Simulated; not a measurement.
# InS, InSe and InTe side by side

InS, InSe and InTe in single layers of one structure, each from a PBE calculation by the program. They differ in one element alone, S, Se and Te, which stand in one column of the periodic table. Each panel has its zero at its own valence-band top.

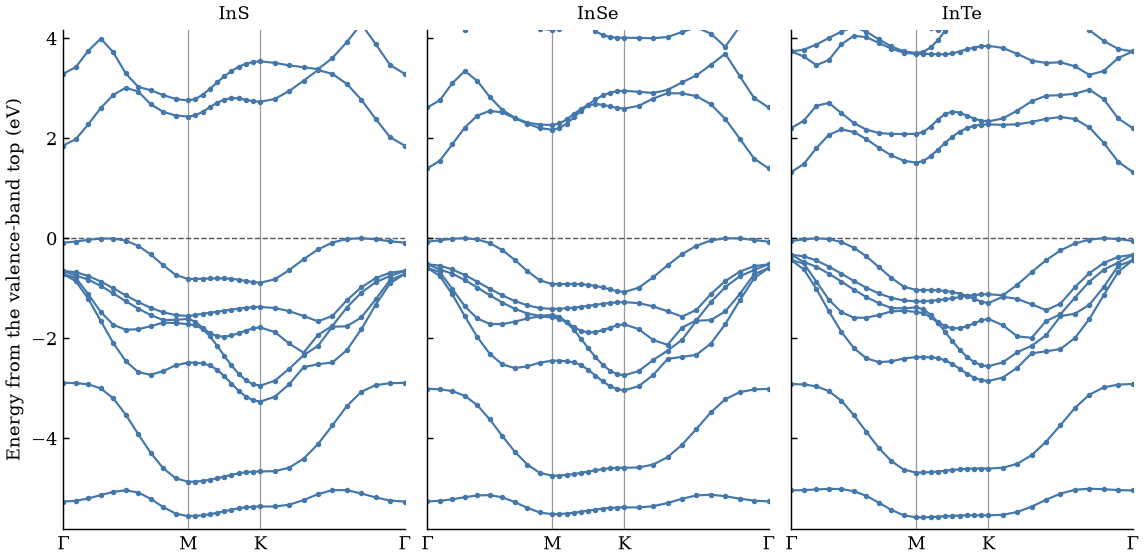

```
compound  a (Å)  gap on the path (eV)      kind                                     valence top  conduction bottom
     InS   3.87                  1.85  indirect  between Γ and K (about 30 % of the way from Γ)                  Γ
    InSe   4.09                  1.40  indirect  between Γ and M (about 30 % of the way from Γ)                  Γ
    InTe   4.39                  1.33  indirect  between Γ and K (about 20 % of the way from Γ)                  Γ
```

From InS to InTe the gap falls at each step, from 1.85 to 1.33 eV. All three gaps are indirect on this path. Spin–orbit coupling is left out, which matters most for the heaviest of them.

Run times and hardware (SCF and bands, PBE, 4 atoms, k-mesh 6×6×1, cutoff 420 eV), on shared hosts:

| formula | hardware | wall time |
| --- | --- | --- |
| InS | 8 threads of Intel Xeon Platinum 8581C at 2.10GHz (Emerald Rapids) | 2.2 s |
| InSe | 1 × NVIDIA H100 80GB HBM3 (shared by up to 6 runs) with 2 threads of AMD EPYC 7R13 (Zen 3) | 14 s |
| InTe | 1 × NVIDIA H100 80GB HBM3 (shared by up to 6 runs) with 3 threads of AMD EPYC 7R13 (Zen 3) | 13 s |
